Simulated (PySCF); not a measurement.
```xyz
2

K     0.0000    0.0000   -0.7683
C     0.0000    0.0000    2.4947
```

Computed with PBE0/pcseg-1, non-relativistic, at a bond length of 3.263 Å (PySCF).

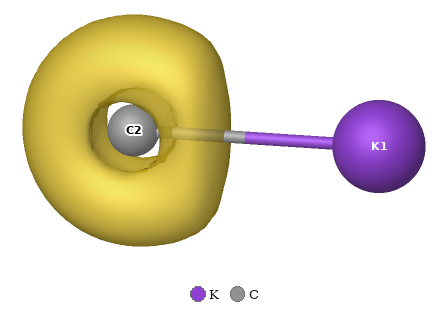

KC (charge +1, triplet). Isosurface of the electron localisation function at 0.85 (yellow), seen from one side. Core shells and regions of very low density are left out.

Q: What do the ELF domains correspond to?

A: The surface consists of one region wrapped around C (its valence shell).

Values along some short contacts:
C–K (3.26 Å): the ELF is about 0.05 at the midpoint.
